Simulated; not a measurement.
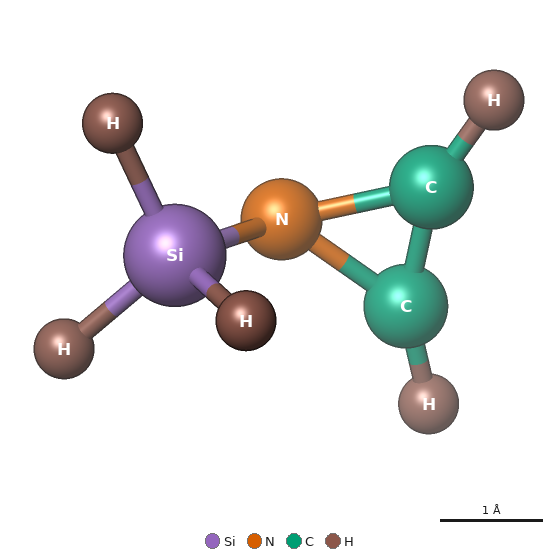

Atoms fade into the background with distance from the viewer. The geometry was computed by an optimisation with PBE-D4/def2-SVP. No frequency run is at hand to confirm it as a minimum. Masses are those of the most abundant isotopes; constants are for the rigid equilibrium geometry.

### What kind of rotor is it, and what are its rotational constants in cm⁻¹?

An asymmetric top (Cs): A = 0.614, B = 0.130, C = 0.121 cm⁻¹. Ray's parameter κ is −0.96, close to the prolate limit.

The run behind this (9 atoms in its input) took 33 s (wall time) on 2 threads of Intel Xeon at 2.5 GHz. The host was shared, and the program was a development build.
